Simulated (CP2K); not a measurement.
# A workflow on C2H5Si (SMILES C=C[SiH2])

Wanted: a geometry optimisation (UB3LYP-D4/DZVP-MOLOPT-SCAN-GTH), then the vertical excitations of C2H5Si. 

The results are computed with CP2K 2026.2.

**1. Starting point**

The species is C2H5Si (8 atoms), meant as a doublet with charge 0. SMILES: `C=C[SiH2]`. The shape is that of a PBE0-D4/def2-TZVP optimisation. The run starts from this shape.

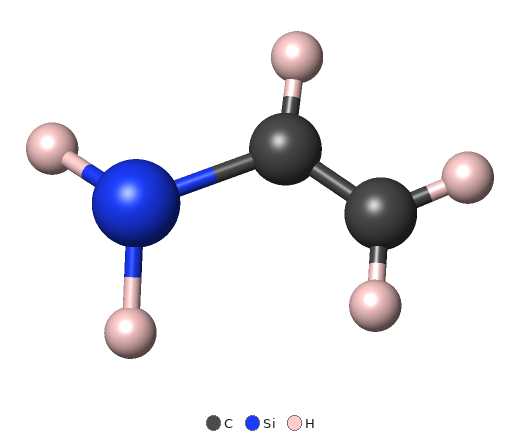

Viewed from a chosen angle; carbon dark grey, silicon blue, hydrogen pink.

**2. A structure relaxation at UB3LYP-D4/DZVP-MOLOPT-SCAN-GTH (core potential, admm exchange DEFAULT, admm type ADMM2, ngrids 5) (run 1)**

The input, qs.inp:

```
&GLOBAL
  PROJECT_NAME qs
  RUN_TYPE GEO_OPT
  PRINT_LEVEL LOW
&END GLOBAL

&FORCE_EVAL
  METHOD QS
  &DFT
    BASIS_SET_FILE_NAME BASIS_MOLOPT_UZH
    BASIS_SET_FILE_NAME BASIS_ADMM
    POTENTIAL_FILE_NAME POTENTIAL_UZH
    CHARGE 0
    MULTIPLICITY 2
    UKS T
    &QS
      METHOD GAPW_XC
      EPS_DEFAULT 1.0E-10
    &END QS
    &MGRID
      CUTOFF 250
      REL_CUTOFF 60
      NGRIDS 5
    &END MGRID
    &POISSON
      PERIODIC NONE
      POISSON_SOLVER WAVELET
    &END POISSON
    &SCF
      SCF_GUESS ATOMIC
      EPS_SCF 5.0E-07
      MAX_SCF 100
      ADDED_MOS 3
      &DIAGONALIZATION
        ALGORITHM STANDARD
      &END DIAGONALIZATION
      &MIXING
        METHOD DIRECT_P_MIXING
        ALPHA 0.4
      &END MIXING
    &END SCF
    # exchange and correlation
    &XC
      &XC_FUNCTIONAL
        &HYB_GGA_XC_B3LYP
        &END HYB_GGA_XC_B3LYP
      &END XC_FUNCTIONAL
      &HF
        FRACTION 0.2
        &SCREENING
          EPS_SCHWARZ 1.0E-09
          SCREEN_ON_INITIAL_P F
        &END SCREENING
        &INTERACTION_POTENTIAL
          POTENTIAL_TYPE COULOMB
        &END INTERACTION_POTENTIAL
        &MEMORY
          MAX_MEMORY 1750
        &END MEMORY
      &END HF
      &VDW_POTENTIAL
        POTENTIAL_TYPE PAIR_POTENTIAL
        &PAIR_POTENTIAL
          TYPE DFTD4
          REFERENCE_FUNCTIONAL B3LYP
        &END PAIR_POTENTIAL
      &END VDW_POTENTIAL
    &END XC
    &AUXILIARY_DENSITY_MATRIX_METHOD
      ADMM_TYPE ADMM2
      EXCH_CORRECTION_FUNC DEFAULT
    &END AUXILIARY_DENSITY_MATRIX_METHOD
    # extra output
    &PRINT
      &MOMENTS
        PERIODIC F
        REFERENCE COM
        MAX_MOMENT 1
      &END MOMENTS
      &MULLIKEN OFF
      &END MULLIKEN
      &HIRSHFELD OFF
      &END HIRSHFELD
    &END PRINT
  &END DFT
  &SUBSYS
    &CELL
      ABC [angstrom] 10.6 10.6 10.6
      PERIODIC NONE
    &END CELL
    &COORD
      C     -0.408600     0.930200    -0.877900
      C     -0.357700     0.348900     0.326600
      Si     0.886400    -0.913500     0.807600
      H      0.266200     0.644900    -1.679900
      H     -1.129000     1.708400    -1.111700
      H     -1.056700     0.689200     1.089200
      H      1.531500    -1.544100    -0.375100
      H      0.360000    -1.921200     1.765400
    &END COORD
    &TOPOLOGY
      &CENTER_COORDINATES
      &END CENTER_COORDINATES
    &END TOPOLOGY
    &KIND C
      BASIS_SET ORB DZVP-MOLOPT-SCAN-GTH-q4
      BASIS_SET AUX_FIT pFIT3
      POTENTIAL GTH-SCAN-q4
    &END KIND
    &KIND Si
      BASIS_SET ORB DZVP-MOLOPT-SCAN-GTH-q4
      BASIS_SET AUX_FIT pFIT3
      POTENTIAL GTH-SCAN-q4
    &END KIND
    &KIND H
      BASIS_SET ORB DZVP-MOLOPT-SCAN-GTH-q1
      BASIS_SET AUX_FIT pFIT3
      POTENTIAL GTH-SCAN-q1
    &END KIND
  &END SUBSYS
&END FORCE_EVAL

&MOTION
  &GEO_OPT
    OPTIMIZER LBFGS
    MAX_ITER 60
    MAX_FORCE 4.5E-04
    RMS_FORCE 3.0E-04
  &END GEO_OPT
  # extra output
  &PRINT
    &TRAJECTORY
      &EACH
        GEO_OPT 1
      &END EACH
    &END TRAJECTORY
    &FORCES ON
      &EACH
        GEO_OPT 1
      &END EACH
    &END FORCES
    &RESTART OFF
    &END RESTART
    &RESTART_HISTORY OFF
    &END RESTART_HISTORY
  &END PRINT
&END MOTION
```

The run is started by

```
$ OMP_NUM_THREADS=2 cp2k.psmp qs.inp > qs.out
```

The program printed:

```text
CP2K| version string:                                       CP2K version 2026.2
[...]
 GLOBAL| Method name                                                        CP2K
[...]
 GLOBAL| Run type                                                        GEO_OPT
[...]
                             - Atoms:                                          8
[...]
                             - Spherical basis functions:                     64
[...]
 Number of electrons:                                                          9
[...]
     1 P_Mix/Diag. 0.40E+00    3.4     0.62572179       -16.4496853145 -1.64E+01
[...]
  *** SCF run converged in    21 steps ***
[...]
 ENERGY| Total FORCE_EVAL ( QS ) energy [hartree]            -18.203982716821013
[...]
 OPT| Step number                                                              1
[...]
 OPT| Total energy [hartree]                                      -18.2041020824
[...]
 OPT| Step number                                                              6
[...]
 OPT| Total energy [hartree]                                      -18.2042275931
[...]
 OPT| Step number                                                              7
[...]
 OPT| Total energy [hartree]                                      -18.2042292985
[...]
 ***                    GEOMETRY OPTIMIZATION COMPLETED                      ***
[...]
    12 DIIS/Diag.  0.13E-06    2.6     0.00000018       -18.2042292985 -1.87E-12
  *** SCF run converged in    12 steps ***
[...]
  Overlap energy of the core charge distribution:               0.00000146242975
  Self energy of the core charge distribution:                -44.20088827498228
  Core Hamiltonian energy:                                     12.99453711420754
  Hartree energy:                                              19.44789068624733
  Exchange-correlation energy:                                 -5.09997549611598
  Hartree-Fock Exchange energy:                                -1.17667657284846
  Dispersion energy:                                           -0.00844310180284
[...]
  Ideal and single determinant S**2 :                    0.750000       0.765271
[...]
  Dipole moment [Debye]
    X= -0.1821682E+00 Y=  0.3784817E+00 Z= -0.1362795E+00  Total=      0.4415945
 ENERGY| Total FORCE_EVAL ( QS ) energy [hartree]            -18.204229298508565
[...]
```

Wall time 8.2 min (2 threads of Arm Neoverse V1, shared host); peak memory 1.2 GiB.

Steps, from the record of the run:

| step | energy from the first frame kept (eV) |
| --- | --- |
| 0 | 0.0000 |
| 1 | -0.0032 |
| 2 | -0.0049 |
| 3 | -0.0061 |
| 4 | -0.0064 |
| 5 | -0.0066 |
| 6 | -0.0067 |
| 7 | -0.0067 |

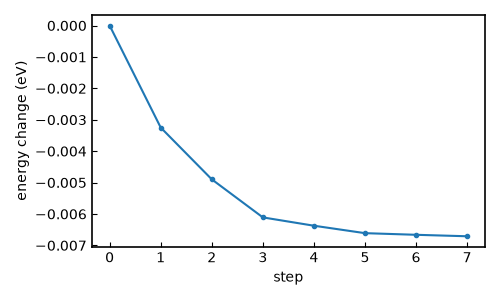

Energy along the run.

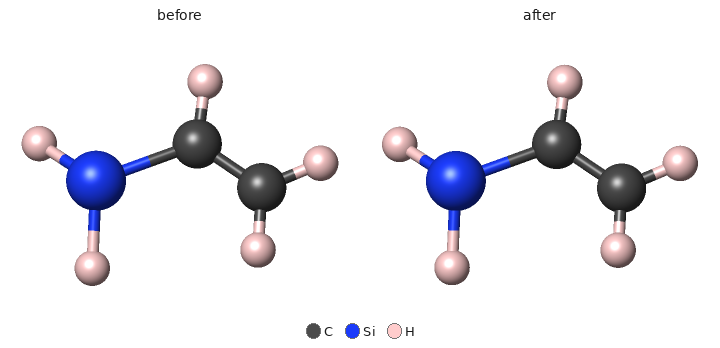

Before and after, at one scale.

After the run. Bond lengths: C1–C2 1.345 Å, C2–Si3 1.830 Å, C1–H4 1.083 Å, C1–H5 1.083 Å, C2–H6 1.086 Å, Si3–H7 1.471 Å, Si3–H8 1.471 Å. Angles: C1–C2–Si3 124.3°, C1–C2–H6 117.5°, Si3–C2–H6 118.1°, C2–C1–H4 121.8°, C2–C1–H5 122.0°, C2–Si3–H7 112.1°, C2–Si3–H8 113.3°, H4–C1–H5 116.3°, H7–Si3–H8 112.1°.

**3. The excited states at UB3LYP-D4/DZVP-MOLOPT-SCAN-GTH (core potential, admm exchange DEFAULT, admm type ADMM2, ngrids 5) (run 2)**

The input, mol.inp:

```
&GLOBAL
  PROJECT_NAME mol
  RUN_TYPE ENERGY
  PRINT_LEVEL MEDIUM
&END GLOBAL
&FORCE_EVAL
  METHOD QS
  &DFT
    BASIS_SET_FILE_NAME BASIS_MOLOPT_UZH
    BASIS_SET_FILE_NAME BASIS_ADMM
    POTENTIAL_FILE_NAME POTENTIAL_UZH
    CHARGE 0
    MULTIPLICITY 2
    UKS T
    &QS
      METHOD GAPW_XC
      EPS_DEFAULT 1.0E-10
    &END QS
    # real-space grids
    &MGRID
      CUTOFF 250
      REL_CUTOFF 60
      NGRIDS 5
    &END MGRID
    &POISSON
      PERIODIC NONE
      POISSON_SOLVER WAVELET
    &END POISSON
    &SCF
      SCF_GUESS ATOMIC
      EPS_SCF 5.0E-07
      MAX_SCF 40
      &OT ON
        MINIMIZER CG
        PRECONDITIONER FULL_ALL
      &END OT
      &OUTER_SCF
        EPS_SCF 5.0E-07
        MAX_SCF 10
      &END OUTER_SCF
    &END SCF
    # functional
    &XC
      &XC_FUNCTIONAL
        &HYB_GGA_XC_B3LYP
        &END HYB_GGA_XC_B3LYP
      &END XC_FUNCTIONAL
      # exact exchange
      &HF
        FRACTION 0.2
        &SCREENING
          EPS_SCHWARZ 1.0E-09
          SCREEN_ON_INITIAL_P F
        &END SCREENING
        &INTERACTION_POTENTIAL
          POTENTIAL_TYPE COULOMB
        &END INTERACTION_POTENTIAL
        &MEMORY
          MAX_MEMORY 1750
        &END MEMORY
      &END HF
      &VDW_POTENTIAL
        POTENTIAL_TYPE PAIR_POTENTIAL
        &PAIR_POTENTIAL
          TYPE DFTD4
          REFERENCE_FUNCTIONAL B3LYP
        &END PAIR_POTENTIAL
      &END VDW_POTENTIAL
    &END XC
    &AUXILIARY_DENSITY_MATRIX_METHOD
      ADMM_TYPE ADMM2
      EXCH_CORRECTION_FUNC DEFAULT
    &END AUXILIARY_DENSITY_MATRIX_METHOD
    # extra output
    &PRINT
      &MOMENTS
        PERIODIC F
        REFERENCE COM
        MAX_MOMENT 1
      &END MOMENTS
      &MO_CUBES
        NLUMO 3
        NHOMO -1
        WRITE_CUBE F
      &END MO_CUBES
      &HIRSHFELD OFF
      &END HIRSHFELD
    &END PRINT
  &END DFT
  # atoms, cell and kinds
  &SUBSYS
    &CELL
      ABC [angstrom] 10.6 10.6 10.6
      PERIODIC NONE
    &END CELL
    &COORD
      C      4.691112     6.336903     4.377292
      C      4.743835     5.747647     5.584863
      Si     5.983760     4.490946     6.065242
      H      5.361193     6.054216     3.575109
      H      3.971994     7.113694     4.149413
      H      4.046589     6.092630     6.342089
      H      6.620423     3.865140     4.896027
      H      5.463064     3.492402     7.011207
    &END COORD
    &TOPOLOGY
      &CENTER_COORDINATES
      &END CENTER_COORDINATES
    &END TOPOLOGY
    &KIND C
      BASIS_SET ORB DZVP-MOLOPT-SCAN-GTH-q4
      BASIS_SET AUX_FIT pFIT3
      POTENTIAL GTH-SCAN-q4
    &END KIND
    &KIND Si
      BASIS_SET ORB DZVP-MOLOPT-SCAN-GTH-q4
      BASIS_SET AUX_FIT pFIT3
      POTENTIAL GTH-SCAN-q4
    &END KIND
    &KIND H
      BASIS_SET ORB DZVP-MOLOPT-SCAN-GTH-q1
      BASIS_SET AUX_FIT pFIT3
      POTENTIAL GTH-SCAN-q1
    &END KIND
  &END SUBSYS
  &PROPERTIES
    # excited states
    &TDDFPT
      NSTATES 6
      MAX_ITER 50
      CONVERGENCE [eV] 1.0E-04
      &DIPOLE_MOMENTS
        DIPOLE_FORM LENGTH
      &END DIPOLE_MOMENTS
    &END TDDFPT
  &END PROPERTIES
&END FORCE_EVAL
```

The run is started by

```
$ OMP_NUM_THREADS=2 cp2k.psmp mol.inp > mol.out
```

The program printed:

```text
CP2K| version string:                                       CP2K version 2026.2
[...]
 GLOBAL| Method name                                                        CP2K
[...]
 GLOBAL| Run type                                                         ENERGY
[...]
 DFT| Spin unrestricted (spin-polarized) Kohn-Sham calculation               UKS
 DFT| Multiplicity                                                             2
[...]
 DFT| Charge                                                                   0
[...]
 FUNCTIONAL| HYB_GGA_XC_B3LYP:
[...]
 QS| Method:                                                             GAPW_XC
[...]
 QS| Density cutoff [a.u.]:                                                125.0
[...]
 QS| Relative density cutoff [a.u.]:                                        30.0
[...]
                             - Atoms:                                          8
[...]
                             - Spherical basis functions:                     64
[...]
 Number of electrons:                                                          9
[...]
     1 OT CG       0.15E+00    3.3     0.09954116       -16.4599123893 -1.65E+01
[...]
    29 OT CG       0.25E+00    2.6     0.00000047       -18.2042285675 -7.35E-11
  *** SCF run converged in    29 steps ***
[...]
  Overlap energy of the core charge distribution:               0.00000146242934
  Self energy of the core charge distribution:                -44.20088827498228
  Core Hamiltonian energy:                                     12.99453705622753
  Hartree energy:                                              19.44789089643872
  Exchange-correlation energy:                                 -5.09997484365430
  Hartree-Fock Exchange energy:                                -1.17667658838264
  Dispersion energy:                                           -0.00844310219759
[...]
                     Mulliken Population Analysis
 #  Atom  Element  Kind  Atomic population (alpha,beta) Net charge  Spin moment
       1     C        1         2.141904     1.879613    -0.021517     0.262291
       2     C        1         2.000537     2.142179    -0.142716    -0.141642
       3     Si       2         2.299051     1.428577     0.272373     0.870474
       4     H        3         0.495020     0.501280     0.003700    -0.006260
       5     H        3         0.495732     0.500629     0.003639    -0.004897
       6     H        3         0.497238     0.494869     0.007893     0.002369
       7     H        3         0.535705     0.526899    -0.062604     0.008806
       8     H        3         0.534813     0.525955    -0.060768     0.008858
 # Total charge and spin        9.000000     8.000000     0.000000     1.000000
[...]
  Dipole moment [Debye]
    X= -0.1821611E+00 Y=  0.3784840E+00 Z= -0.1362997E+00  Total=      0.4415998
[...]
 HOMO - LUMO gap [eV] :    5.452075
[...]
 TDDFPT|                               1        64         9        55        64
 TDDFPT|                               2        64         8        56        64
[...]
 TDDFPT|      3       5.18906   4.2247E-01 -5.1490E-01  3.7384E-01   7.41623E-02
 TDDFPT|      4       5.42388   2.0204E-01 -2.3682E-01  2.2916E-01   1.98554E-02
 TDDFPT|      5       5.59596   7.5218E-02 -1.7121E-01  2.0854E-01   1.07565E-02
 TDDFPT|      6       5.71350   1.0954E-01 -2.0514E-01  2.9348E-02   7.69068E-03
[...]
 ENERGY| Total FORCE_EVAL ( QS ) energy [hartree]            -18.204228567468096
[...]
```

Run time: 3.3 min. Hardware: 2 threads of Arm Neoverse V1, shared host; peak memory 2.1 GiB.

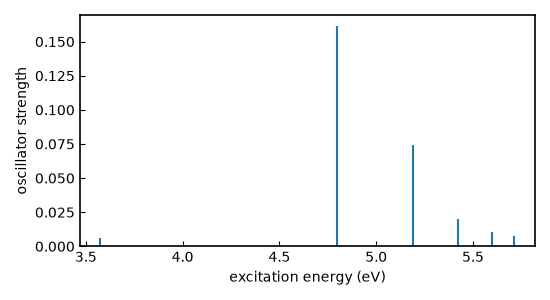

Vertical excitations as sticks.

The roots found:

| excited state | energy (eV) | strength |
| --- | --- | --- |
| 1 | 3.576 | 0.0062 |
| 2 | 4.797 | 0.1614 |
| 3 | 5.189 | 0.0742 |
| 4 | 5.424 | 0.0199 |
| 5 | 5.596 | 0.0108 |
| 6 | 5.713 | 0.0077 |

**4. Results**

| quantity | value |
| --- | --- |
| run 1, UB3LYP-D4/DZVP-MOLOPT-SCAN-GTH: total energy at the end | -18.20423 Eh |
| run 1, UB3LYP-D4/DZVP-MOLOPT-SCAN-GTH: dipole moment | 0.44 D |
| run 1, UB3LYP-D4/DZVP-MOLOPT-SCAN-GTH: dispersion energy | -22.17 kJ/mol |
| run 1, UB3LYP-D4/DZVP-MOLOPT-SCAN-GTH: ⟨S²⟩ | 0.765 |
| run 2, UB3LYP-D4/DZVP-MOLOPT-SCAN-GTH: HOMO energy (highest over α and β) | -5.35 eV |
| run 2, UB3LYP-D4/DZVP-MOLOPT-SCAN-GTH: LUMO energy (lowest over α and β) | -2.32 eV |
| run 2, UB3LYP-D4/DZVP-MOLOPT-SCAN-GTH: lowest excitation energy | 3.58 eV |

**Reading.** The optimisation (run 1, UB3LYP-D4/DZVP-MOLOPT-SCAN-GTH) took 7 steps and changed the energy by -0.007 eV. The brightest of the 6 transitions from the ground state lies at 4.80 eV (258 nm, f = 0.161); the lowest, at 3.58 eV, has f = 0.006. Roots above 5.4 eV lie over the negative of the HOMO energy, where those of Rydberg kind are poorly described; valence roots are less touched.
